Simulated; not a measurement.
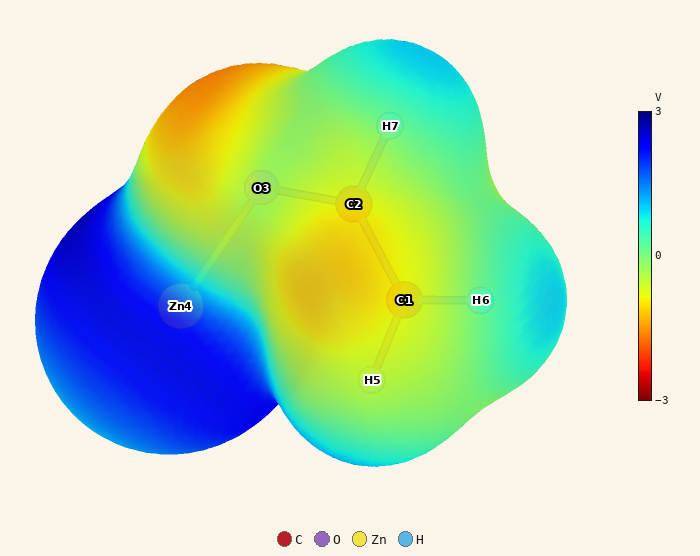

*C2H3OZn (doublet). The electrostatic potential painted on the density surface at 0.004 e/bohr³, seen at a tilt; the colour scale runs from red (negative) to blue (positive).*

Geometry: PBE0-D3(BJ)/pcseg-1.

All numbers below come from an electronic-structure code, isolated molecule in a Gaussian basis; Kohn-Sham density functional theory, functional PBE0.

Input file:

```
crystal:
  periodic: [false, false, false]
  atoms:
    - symbol: C
      position_ang: [-0.222255, -0.308279, 0.036839]
    - symbol: C
      position_ang: [-1.443017, -0.039689, -0.445145]
    - symbol: O
      position_ang: [-2.606703, -0.596232, -0.125374]
    - symbol: Zn
      position_ang: [-2.733729, -1.966727, 1.160952]
    - symbol: H
      position_ang: [-0.059157, -1.073286, 0.800632]
    - symbol: H
      position_ang: [0.646857, 0.235211, -0.324452]
    - symbol: H
      position_ang: [-1.557328, 0.737967, -1.211794]
basis:
  gaussian:
    orbitals: def2-TZVPD
magnetization:
  spin_polarized: true
  initial_magnetization: 1
hamiltonian:
  xc: pbe0
output:
  forces: true
  orbitals: {seedname: orbitals}
```

Run with:

```sh
dft run input.yaml --threads 2 --pin off --max-ram 4350MiB --events-out events.jsonl --progress --plain --runs-dir runs
```

Describe the electrostatic potential map.

Answer. The most negative region (about −1.6 V, or −37 kcal/mol for a unit charge) lies over O3, the most positive (about +2.7 V, or +62 kcal/mol for a unit charge) over Zn4. O3 is a likely acceptor of a hydrogen bond.

What dipole moment does the calculation give?

Answer. Its dipole moment is 2.18 D.

The run behind this (7 atoms in its input) took 9 s of wall time on 2 threads of Arm Neoverse V2. The host was shared, and the program was a development build.
